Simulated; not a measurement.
# MgCd2S3: a closer look at a trial structure

Aim: for this structure of MgCd2S3, see whether it has a gap, which orbitals make up the states near it and how charge is shared, tighten the relaxation, compute its phonons and see how the gap depends on the level of theory.

Computed with an electronic-structure code (DFT PBE, scalar-relativistic, plane waves, PAW, unless a step names another level, unless a step's input says otherwise).

1 further run of the same task is left out (it didn't finish). Runs told in other sessions of the task aren't counted.

## Step 1: The starting structure

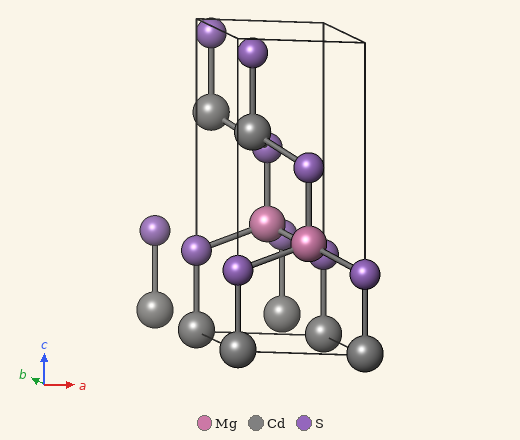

The starting structure, seen slightly off an axis (magnesium pink, cadmium grey, sulfur purple). 1×2×1 cells are drawn. Atoms on the faces are drawn again on the opposite ones.

As a file:

```cif
data_structure
_symmetry_space_group_name_H-M 'P 1'
_symmetry_Int_Tables_number 1
_cell_length_a 4.1392
_cell_length_b 4.1392
_cell_length_c 10.1207
_cell_angle_alpha 90.000
_cell_angle_beta 90.000
_cell_angle_gamma 120.000
_cell_volume 150.17
loop_
_atom_site_label
_atom_site_type_symbol
_atom_site_fract_x
_atom_site_fract_y
_atom_site_fract_z
_atom_site_occupancy
Mg1 Mg 0.66667 0.33333 0.33126 1
Cd1 Cd 0.00000 0.00000 0.00527 1
Cd2 Cd 0.33333 0.66667 0.66333 1
S1 S 0.33333 0.66667 0.91641 1
S2 S 0.66667 0.33333 0.57478 1
S3 S 0.00000 0.00000 0.25895 1
```

The cell was relaxed beforehand at this level, from a generated guess; it needn't be the stable form of this composition. At a tolerance of 0.02 Å it has space group P3m1 (No. 156); it has 25.03 Å³/atom, an uncorrected energy of -0.91 eV/atom over the elements.

## Step 2: Bands, states and charges

Input file input.yaml:

```yaml
crystal:
  lattice:
    - [4.1392128768, 0.0, 0.0]
    - [-2.0696064384, 3.584663503, 0.0]
    - [0.0, 0.0, 10.1206945803]
  atoms:
    - { symbol: Mg, position: [0.6666666667, 0.3333333333, 0.3312603396] }
    - { symbol: Cd, position: [0.0, 0.0, 0.0052684202] }
    - { symbol: Cd, position: [0.3333333333, 0.6666666667, 0.6633332555] }
    - { symbol: S, position: [0.3333333333, 0.6666666667, 0.9164086375] }
    - { symbol: S, position: [0.6666666667, 0.3333333333, 0.5747787911] }
    - { symbol: S, position: [0.0, 0.0, 0.258950556] }
basis:
  ecutwfc: 420
kpoints:
  mp_grid: { grid: [12, 12, 4] }
  band_path:
    path:
      - [[0.0, 0.0, 0.0], [0.5, 0.0, 0.0], [0.33333333, 0.33333333, 0.0], [0.0, 0.0, 0.0], [0.0, 0.0, 0.5], [0.5, 0.0, 0.5], [0.33333333, 0.33333333, 0.5], [0.0, 0.0, 0.5]]
      - [[0.5, 0.0, 0.5], [0.5, 0.0, 0.0]]
      - [[0.33333333, 0.33333333, 0.5], [0.33333333, 0.33333333, 0.0]]
    npoints: 14
hamiltonian:
  xc: pbe
scf:
  occupations: { method: gaussian, width: 0.02 }
  n_extra_bands: 15
output:
  forces: true
  stress: true
  eigenvalues: true
  populations: true
  dos: { projected: true, de: 0.02, nscf_kmesh: { grid: [18, 18, 6] } }
  bader: true
```

Command:

```console
> dft run input.yaml --threads 1 --pin off --max-ram 2560MiB --backend cpu --events-out ev --progress --plain --runs-dir out
```

What it wrote, shortened:

```text
Warning: RAYON_NUM_THREADS=1 ignored (pool sized by the plan → 1); use --threads N
scf.n_extra_bands = 15 over 34 filled bands (N_el = 68.0): the run solves 49 bands
[...]
Pseudopotentials: kind: paw
Pseudopotential: Mg, paw, valence charge 10, recommended cutoff 420 eV (normal), Mg.paw
Pseudopotential: Cd, paw, valence charge 20, recommended cutoff 420 eV (normal), Cd.paw
Pseudopotential: S, paw, valence charge 6, recommended cutoff 420 eV (normal), S.paw
Functional definition: PBE
[...]
Crystal: 6 atoms, lattice volume = 150.168 Å³
Basis set: ecut = 420 eV, 2877 PW (Γ), exchange–correlation on 60×60×144 points (8 copies of the dense FFT grid, shifted against one another)
Bands: 49, of which v1, the nominal top of the filled ones, is band 34 counted from 1 (33 counted from 0)
Symmetry: 6 space group operations
Space group: P3m1 (ITA 156), of the structure as read, at distance tolerance 5.3e-5 Å
k-points: 69 of 576 (time reversal used)
[...]
SCF iter   1: F=—  HF=-21144.353112 eV  |F-HF|=—  |Δ(HF+E_count)|=         —  Δρ=7.06e-4  dr2=4.76e-3  ethr=1.77e-3  ⟨swp⟩=6.3  Hψ=13885  notcnv=0  defer=193
[...]
SCF iter   7: F=-21144.353584 eV  HF=-21144.353584 eV  |F-HF|=1.94e-8  |Δ(HF+E_count)|=   1.10e-7  Δρ=3.04e-6  dr2=1.68e-8  ethr=1.47e-10  ⟨swp⟩=10.9  Hψ=16247  notcnv=0
[...]
NSCF: frozen V_eff on 129 k-points
NSCF: frozen V_eff on 202 k-points
SCF converged after 7 iterations
Free energy (F): -21144.353584 eV
[...]
E sigma→0 (E₀):  -21144.353584 eV
Fermi energy:    6.188203 eV
[...]
--- Forces (eV/Å), atoms counted from 1 ---
  atom   1  Mg     0.00000000    -0.00000000     0.00062978
  atom   2  Cd    -0.00000000    -0.00000000     0.00160541
  atom   3  Cd     0.00000000    -0.00000000     0.00179733
  atom   4  S      0.00000000     0.00000000    -0.00211319
  atom   5  S      0.00000000     0.00000000     0.00225300
  atom   6  S      0.00000000     0.00000000    -0.00420756
[...]
--- Stress (GPa, compression-positive) ---
        0.002894      -0.000000      -0.000000
        0.000000       0.002894       0.000000
       -0.000000      -0.000000       0.001003
  P = ⅓ Tr σ = 0.0023 GPa (0.023 kbar)
--- Band table (eV; the first three rows and the last of 69) ---
[...]
--- Löwdin populations: 6 sites ---
  site symbol       q [e]
     0     Mg      8.5842
     1     Cd     18.7432
     2     Cd     18.7369
     3      S      7.0759
     4      S      7.1267
     5      S      7.2257
  spilling = 0.007460 (of n_electrons = 68.000000)
--- Bader charges: 6 sites ---
  site symbol  charge [e]  shift [e]
     0     Mg      1.6331     0.0015
     1     Cd      0.8440     0.0034
     2     Cd      0.8550     0.0034
     3      S     -0.8579     0.0034
     4      S     -1.0461     0.0021
     5      S     -1.4282     0.0003
  estimated error of the sums over rays = 2.6e-4 e
```

Run time: 4 min. Hardware: 1 thread of Arm Neoverse V2, shared host; peak memory 1 GiB.

By site:

| atom | Löwdin electrons | Bader charge (e) | Bader volume (Å³) |
| --- | --- | --- | --- |
| Mg1 | 8.58 | +1.63 | 7.0 |
| Cd2 | 18.74 | +0.84 | 21.7 |
| Cd3 | 18.74 | +0.85 | 21.6 |
| S4 | 7.08 | -0.86 | 29.6 |
| S5 | 7.13 | -1.05 | 31.7 |
| S6 | 7.23 | -1.43 | 38.5 |

The Löwdin counts miss 0.51 of the 68 electrons, which the atomic orbitals do not span, so they are no charges.

bands.tsv at the labelled points (eV, zero at the valence-band top; the bands nearest the gap):

```tsv
point	band 31	band 32	band 33	band 34	band 35	band 36	band 37	band 38
Γ	-0.38	-0.15	0.00	0.00	1.53	3.16	3.84	6.55
M	-1.49	-1.32	-1.07	-0.85	3.53	3.97	4.19	4.83
K	-2.26	-1.21	-1.20	-1.08	4.30	4.36	4.89	5.79
Γ	-0.38	-0.15	0.00	0.00	1.53	3.16	3.84	6.55
A	-0.33	-0.33	-0.05	-0.05	2.41	2.75	3.76	6.20
L	-1.58	-1.35	-0.73	-0.68	3.28	4.06	4.26	4.88
H	-1.96	-1.44	-1.41	-1.41	4.74	4.84	5.31	5.59
A	-0.33	-0.33	-0.05	-0.05	2.41	2.75	3.76	6.20
L	-1.58	-1.35	-0.73	-0.68	3.28	4.06	4.26	4.88
M	-1.49	-1.32	-1.07	-0.85	3.53	3.97	4.19	4.83
H	-1.96	-1.44	-1.41	-1.41	4.74	4.84	5.31	5.59
K	-2.26	-1.21	-1.20	-1.08	4.30	4.36	4.89	5.79
```

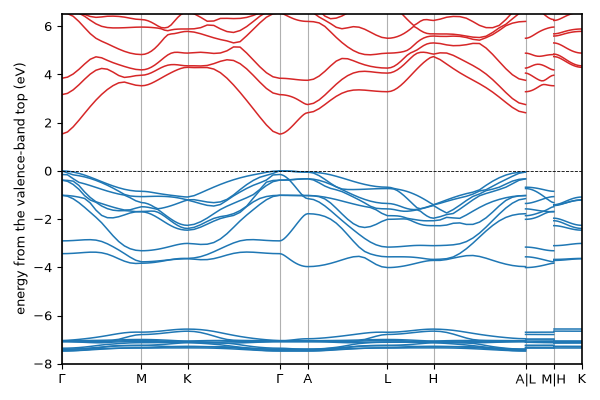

Bands along the path; filled bands blue, empty bands red. Deeper bands lie below the window drawn.

Counts of states by energy window (eV from the valence-band top), total and by projection:

```csv
from,to,total,Cd 5s,Cd 4d,S 3p
-7,-6,3.69,0.04,3.38,0.06
-6,-5,0.00,0.00,0.00,0.00
-5,-4,0.00,0.00,0.00,0.00
-4,-3,4.16,0.88,0.09,2.84
-3,-2,2.90,0.15,0.10,2.35
-2,-1,6.98,0.07,0.21,6.38
-1,0,3.95,0.02,0.20,3.60
0,1,0.01,0.00,0.00,0.01
1,2,0.02,0.01,0.00,0.00
2,3,0.27,0.13,0.00,0.06
3,4,1.84,0.76,0.00,0.37
4,5,3.88,0.98,0.01,0.64
5,6,3.58,0.25,0.00,0.35
6,7,3.43,0.05,0.00,0.17
```

A further 46 or so states lie below the table's range.

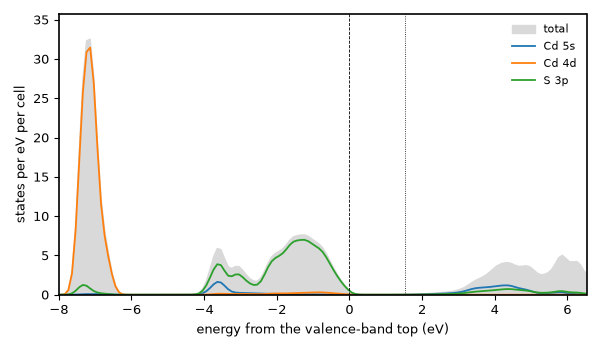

Total and projected density of states, smoothed over about 0.40 eV. The dotted line marks the lowest empty level found on the path.

## Step 3: Changed: xc revpbe, ecutwfc left out

Input file input.yaml:

```yaml
crystal:
  lattice:
    - [4.1392128768, 0.0, 0.0]
    - [-2.0696064384, 3.584663503, 0.0]
    - [0.0, 0.0, 10.1206945803]
  atoms:
    - { symbol: Mg, position: [0.6666666667, 0.3333333333, 0.3312603396] }
    - { symbol: Cd, position: [0.0, 0.0, 0.0052684202] }
    - { symbol: Cd, position: [0.3333333333, 0.6666666667, 0.6633332555] }
    - { symbol: S, position: [0.3333333333, 0.6666666667, 0.9164086375] }
    - { symbol: S, position: [0.6666666667, 0.3333333333, 0.5747787911] }
    - { symbol: S, position: [0.0, 0.0, 0.258950556] }
kpoints:
  mp_grid: { grid: [12, 12, 4] }
hamiltonian:
  xc: revpbe
scf:
  occupations: { method: gaussian, width: 0.02 }
output:
  forces: true
  eigenvalues: true
  stress: true
```

Command:

```console
> dft run input.yaml --threads 1 --pin off --max-ram 2560MiB --backend cpu --events-out ev --progress --plain --runs-dir out
```

What it wrote:

```text
Warning: RAYON_NUM_THREADS=1 ignored (pool sized by the plan → 1); use --threads N
Engine: dft, aarch64-unknown-linux-gnu
Pseudopotentials: kind: paw
Pseudopotential: Mg, paw, valence charge 10, recommended cutoff 420 eV (normal), Mg.paw
Pseudopotential: Cd, paw, valence charge 20, recommended cutoff 420 eV (normal), Cd.paw
Pseudopotential: S, paw, valence charge 6, recommended cutoff 420 eV (normal), S.paw
Functional definition: revPBE
  parameter kappa = 1.245
  parameter beta = 0.06672455060314922
  exchange = pbe_x(kappa = kappa, mu = beta*pi^2/3)
  correlation = pbe_c(beta = beta)
Crystal: 6 atoms, lattice volume = 150.168 Å³
Basis set: ecut = 420 eV, 2877 PW (Γ), exchange–correlation on 60×60×144 points (8 copies of the dense FFT grid, shifted against one another)
Bands: 41, of which v1, the nominal top of the filled ones, is band 34 counted from 1 (33 counted from 0)
Symmetry: 6 space group operations
Space group: P3m1 (ITA 156), of the structure as read, at distance tolerance 5.3e-5 Å
k-points: 69 of 576 (time reversal used)
Non-local potential: Mg, projectors of the file, l = 0: 3, l = 1: 2, l = 2: 1
Non-local potential: Cd, projectors of the file, l = 0: 3, l = 1: 2, l = 2: 2, l = 3: 1
Non-local potential: S, projectors of the file, l = 0: 2, l = 1: 2, l = 2: 2
PAW form: soft (Blöchl's): semilocal exchange-correlation on the pseudo side does not see the compensation charge
PAW frozen core: Mg, regenerated for the run's functional, and the local potential with it (the file was generated under x = pbe(κ = 0.804, μ = 0.2195149727645171), c = pbe(β = 0.06672455060314922))
PAW frozen core: Cd, regenerated for the run's functional, and the local potential with it (the file was generated under x = pbe(κ = 0.804, μ = 0.2195149727645171), c = pbe(β = 0.06672455060314922))
PAW frozen core: S, regenerated for the run's functional, and the local potential with it (the file was generated under x = pbe(κ = 0.804, μ = 0.2195149727645171), c = pbe(β = 0.06672455060314922))
PAW one-centre angular grid: Mg, 110 points (default); XC on 64 Gauss nodes
PAW one-centre angular grid: Cd, 590 points (default); XC on 64 Gauss nodes
PAW one-centre angular grid: S, 110 points (default); XC on 64 Gauss nodes
Initial density: superposition of atomic densities (neutral atoms: chi_scale 0, normalization atom), corrected by the library's trained network
Initial wavefunctions: pseudopotential atomic-orbital guess
Functional: x = revpbe(κ = 1.245, μ = 0.2195149727645171), c = pbe(β = 0.06672455060314922)
SCF iter   1: F=—  HF=-21165.661290 eV  |F-HF|=—  |Δ(HF+E_count)|=         —  Δρ=2.53e-3  dr2=1.18e-2  ethr=1.77e-3  ⟨swp⟩=6.9  Hψ=11131  notcnv=0  defer=1
preconditioner: auto → Resta (q_TF=auto, 2.391 Å⁻¹)  ε∞=4.3  [insulator: Δε(μ)=1.652 eV  Ē_g=10.992 eV  σ=0.020 eV  W_gap=1.00  n_scr=36 (ndim 8)  ℏωp=20.1 eV  f_vac=0.109  D(μ)=0.00/eV (n_scr^D=0)  ε∞_Penn≈4.3]
SCF iter   2: F=—  HF=-21165.660678 eV  |F-HF|=—  |Δ(HF+E_count)|=   6.13e-4  Δρ=1.03e-3  dr2=2.34e-3  ethr=1.73e-5  ⟨swp⟩=2.0  Hψ=5251  notcnv=0  defer=127
SCF iter   3: F=—  HF=-21165.660478 eV  |F-HF|=—  |Δ(HF+E_count)|=   1.99e-4  Δρ=4.01e-4  dr2=3.95e-4  ethr=3.44e-6  ⟨swp⟩=2.0  Hψ=3157  notcnv=0  defer=58
automatic band count: iteration 3 solves 40 bands in place of 41: the levels show a gap, and the empty bands left out lie too high to hold charge; the band table lists the bands solved (type scf.n_extra_bands for more)
SCF iter   4: F=—  HF=-21165.660515 eV  |F-HF|=—  |Δ(HF+E_count)|=   3.64e-5  Δρ=1.15e-4  dr2=3.09e-5  ethr=5.81e-7  ⟨swp⟩=2.9  Hψ=4413  notcnv=0  defer=58
SCF iter   5: F=—  HF=-21165.660430 eV  |F-HF|=—  |Δ(HF+E_count)|=   8.50e-5  Δρ=4.67e-5  dr2=4.10e-6  ethr=4.55e-8  ⟨swp⟩=2.0  Hψ=4431  notcnv=0  defer=58
SCF iter   6: F=—  HF=-21165.660441 eV  |F-HF|=—  |Δ(HF+E_count)|=   1.11e-5  Δρ=1.10e-5  dr2=3.35e-7  ethr=6.03e-9  ⟨swp⟩=2.0  Hψ=4224  notcnv=0  defer=58
SCF iter   7: F=-21165.660442 eV  HF=-21165.660442 eV  |F-HF|=8.26e-8  |Δ(HF+E_count)|=   1.03e-6  Δρ=3.89e-6  dr2=2.93e-8  ethr=1.47e-10  ⟨swp⟩=8.1  Hψ=11771  notcnv=0
SCF 1 converged in 7 iterations: F = -21165.660442 eV  dr2 = 2.93e-8
SCF converged after 7 iterations
Free energy (F): -21165.660442 eV
Harris-Foulkes:  -21165.660442 eV  (|F-HF|=8.26e-8)
Internal energy: -21165.660442 eV  (E = F + TS)
E sigma→0 (E₀):  -21165.660442 eV
Fermi energy:    6.347509 eV
--- Per-component energies (eV) ---
  E_band       = -1419.482086
  E_kinetic    = 1405.601548
  E_local      = -10524.336166  (includes V_loc(G=0)·N_el)
  E_nonlocal   = 245.479810
  E_hartree    = 4659.540435
  E_xc         = -675.022382
  E_vxc        = -742.808483  (∫ρ·V_xc dr)
  E_paw        = -10281.167421  (= ΣΔE_a)
  E_vpaw       = -1122.493425  (= ΣTr[D̂ρ^β])
  E_aug_tail   = 0.000030  (compensation charges beyond the density's cutoff)
  E_ewald      = -5995.494427
  E_core_change = -0.261868  (= ΣΔE_core)
  E_smearing   = -0.000000  (= −TS)
  E_closure    = -0.000000  (closes the sum)
  Σ components = -21165.660442   (vs F -21165.660442, Δ=0.00e0)
--- Forces (eV/Å), atoms counted from 1 ---
  atom   1  Mg    -0.00000000    -0.00000000    -0.00300799
  atom   2  Cd     0.00000000    -0.00000000     0.00761534
  atom   3  Cd     0.00000000    -0.00000000     0.00249902
  atom   4  S      0.00000000     0.00000000    -0.00422562
  atom   5  S      0.00000000     0.00000000    -0.02353949
  atom   6  S      0.00000000     0.00000000     0.02066420
  max |Σ_I F_I| component: 5.46e-6 eV/Å
--- Stress (GPa, compression-positive) ---
        1.459860       0.000000      -0.000000
        0.000000       1.459860       0.000000
       -0.000000       0.000000       1.478118
  P = ⅓ Tr σ = 1.4659 GPa (14.659 kbar)
--- Band table (eV; the first three rows and the last of 69) ---
  k-point 0: bands = ["-95.6409", "-95.6098", "-69.2525", "-56.7158", "-56.7158", "-56.7119", "-56.6837", "-56.6836", "-56.6836", "-35.8728", "-35.8659", "-35.8659", "-6.4604", "-6.1940", "-5.9751", "-1.9543", "-1.9543", "-1.8857", "-1.8857", "-1.8405", "-1.5710", "-1.5710", "-1.5375", "-1.5297", "-1.5297", "2.1223", "2.6485", "4.4993", "4.4993", "5.1353", "5.1353", "5.3652", "5.5150", "5.5150", "7.1798", "8.7800", "9.4997", "12.1577", "12.2888", "12.3460"]
  k-point 1: bands = ["-95.6409", "-95.6098", "-69.2525", "-56.7158", "-56.7158", "-56.7119", "-56.6837", "-56.6836", "-56.6836", "-35.8728", "-35.8659", "-35.8659", "-6.4353", "-6.2445", "-5.9499", "-1.9543", "-1.9543", "-1.8856", "-1.8856", "-1.8666", "-1.5709", "-1.5709", "-1.5297", "-1.5297", "-1.4903", "1.7817", "3.1829", "4.4938", "4.4938", "4.9543", "5.1607", "5.1607", "5.4933", "5.4933", "7.5506", "8.6609", "9.4580", "11.9205", "12.3246", "12.4346"]
  k-point 2: bands = ["-95.6409", "-95.6098", "-69.2525", "-56.7158", "-56.7158", "-56.7119", "-56.6837", "-56.6836", "-56.6836", "-35.8728", "-35.8659", "-35.8659", "-6.3920", "-6.3078", "-5.9302", "-1.9544", "-1.9544", "-1.8877", "-1.8855", "-1.8855", "-1.5708", "-1.5708", "-1.5298", "-1.5298", "-1.4475", "1.5891", "3.7705", "4.3909", "4.4885", "4.4885", "5.1894", "5.1894", "5.4681", "5.4681", "8.0329", "8.3790", "9.4138", "11.8043", "12.2580", "12.5578"]
  k-point 68: bands = ["-95.6409", "-95.6098", "-69.2525", "-56.7162", "-56.7161", "-56.7119", "-56.6839", "-56.6839", "-56.6837", "-35.8727", "-35.8669", "-35.8666", "-6.0425", "-5.9098", "-5.6852", "-1.8272", "-1.7763", "-1.7640", "-1.6159", "-1.6068", "-1.5929", "-1.5516", "-1.5489", "-1.1332", "-1.0498", "1.8371", "1.8796", "2.4510", "3.2630", "3.4792", "3.5804", "4.0865", "4.1229", "4.1249", "10.3261", "10.4198", "10.9393", "11.2201", "11.3234", "11.8789"]
```

It took 28 s on 1 thread of Arm Neoverse V2, shared host; peak memory 0.54 GiB.

| run | ending | energy change | pressure (GPa) | gap (eV) | force (eV/Å) | cycles | time |
| --- | --- | --- | --- | --- | --- | --- | --- |
| step 2 | converged | - | 0.0 | 1.53 | 0.00 | 7 | 4 min |
| variant | converged | not comparable | 1.5 | 1.66 | 0.02 | 7 | 28 s |

A change of functional puts the total energy on another scale; the pressure goes from 0.0 to 1.5 GPa and the gap on the mesh goes from 1.53 to 1.66 eV. At this fixed cell a higher pressure means that this functional prefers a larger volume than the reference.

## Step 4: Tight relaxation for the response runs, on the response runs' mesh and smearing

Input file input.yaml:

```yaml
crystal:
  lattice:
    - [4.1392128768, 0.0, 0.0]
    - [-2.0696064384, 3.584663503, 0.0]
    - [0.0, 0.0, 10.1206945803]
  atoms:
    - { symbol: Mg, position: [0.6666666667, 0.3333333333, 0.3312603396] }
    - { symbol: Cd, position: [0.0, 0.0, 0.0052684202] }
    - { symbol: Cd, position: [0.3333333333, 0.6666666667, 0.6633332555] }
    - { symbol: S, position: [0.3333333333, 0.6666666667, 0.9164086375] }
    - { symbol: S, position: [0.6666666667, 0.3333333333, 0.5747787911] }
    - { symbol: S, position: [0.0, 0.0, 0.258950556] }
basis:
  ecutwfc: 420
kpoints:
  mp_grid: { grid: [12, 12, 4] }
hamiltonian:
  xc: pbe
scf:
  occupations: { method: fixed }
output:
  forces: true
  stress: true
  eigenvalues: true
relax:
  adjacent_minimum: "off"
  f_tol: 0.001
  max_steps: 60
  cell: { stress_tol: 0.01 }
```

Command:

```console
> dft run input.yaml --threads 1 --pin off --max-ram 2560MiB --backend cpu --events-out ev --progress --plain --runs-dir out
```

What it wrote, shortened:

```text
Warning: RAYON_NUM_THREADS=1 ignored (pool sized by the plan → 1); use --threads N
[...]
Pseudopotentials: kind: paw
Pseudopotential: Mg, paw, valence charge 10, recommended cutoff 420 eV (normal), Mg.paw
Pseudopotential: Cd, paw, valence charge 20, recommended cutoff 420 eV (normal), Cd.paw
Pseudopotential: S, paw, valence charge 6, recommended cutoff 420 eV (normal), S.paw
Functional definition: PBE
[...]
Crystal: 6 atoms, lattice volume = 150.168 Å³
Basis set: ecut = 420 eV, 2877 PW (Γ), exchange–correlation on 60×60×144 points (8 copies of the dense FFT grid, shifted against one another)
Bands: 41, of which v1, the nominal top of the filled ones, is band 34 counted from 1 (33 counted from 0)
Symmetry: 6 space group operations
Space group: P3m1 (ITA 156), of the structure as read, at distance tolerance 5.3e-5 Å
k-points: 69 of 576 (time reversal used)
[...]
--- Relaxed structure (2 steps of the walk, 2 accepted, 1 SCFs on fresh bases) ---
  F+E_penalty+E_count = -21144.35358647 eV   max|allowed force component| = 7.036e-4 eV/Å   (the final SCF, on the basis selected at the relaxed cell)
  cell:  # Å, volume = 150.1713 Å³
    - [4.139114227052287, -1.279827585636795e-32, 2.5296802662580363e-20]
    - [-2.0695571135261437, 3.584578069792872, -1.2648401331292953e-20]
    - [6.185263266849537e-20, -7.823192775513364e-33, 10.121418265761314]
  atoms:
    - { symbol: Mg, position: [0.6666666666666666, 0.33333333333333337, 0.3312861869600006] }
    - { symbol: Cd, position: [-4.445564278640389e-21, 1.1431898513781132e-33, 0.005254237636412303] }
    - { symbol: Cd, position: [0.33333333333333337, 0.6666666666666667, 0.6633704502854785] }
    - { symbol: S, position: [0.33333333333333337, 0.6666666666666667, 0.9163856888778497] }
    - { symbol: S, position: [0.6666666666666666, 0.33333333333333337, 0.5748175808578952] }
    - { symbol: S, position: [-2.028062115484786e-20, -2.2953341924537052e-33, 0.25888585528236363] }
```

Run time: 1.8 min. Hardware: 1 thread of Arm Neoverse V2, shared host; peak memory 0.57 GiB.

Relaxation path:

| step | E - E(step 1) (eV/cell) | largest force component (eV/Å) | pressure (GPa) | volume (Å³) |
| --- | --- | --- | --- | --- |
| 1 | 0.0000 | 0.0042 | 0.00 | 150.17 |
| 2 | 0.0000 | 0.0007 | 0.00 | 150.17 |
| 3 | 0.0000 | 0.0007 | 0.00 | 150.17 |

Step 1 is the start. Step 3 repeats the geometry before it on a plane-wave basis chosen anew for that cell, so its energy need not be comparable with the rows above.

|  | before | after | change |
| --- | --- | --- | --- |
| a (Å) | 4.139 | 4.139 | 0.0 % |
| b (Å) | 4.139 | 4.139 | 0.0 % |
| c (Å) | 10.121 | 10.121 | 0.0 % |
| volume (Å³/atom) | 25.03 | 25.03 | 0.0 % |
| shortest distance (Å) | 2.465 | 2.465 | 0.0 % |
| space group (0.01 Å) | P3m1 | P3m1 | same |

Forces and stress were held to the start's 6 operations: a distortion of lower symmetry was not tested.

(Continued in part 2 of 2.)
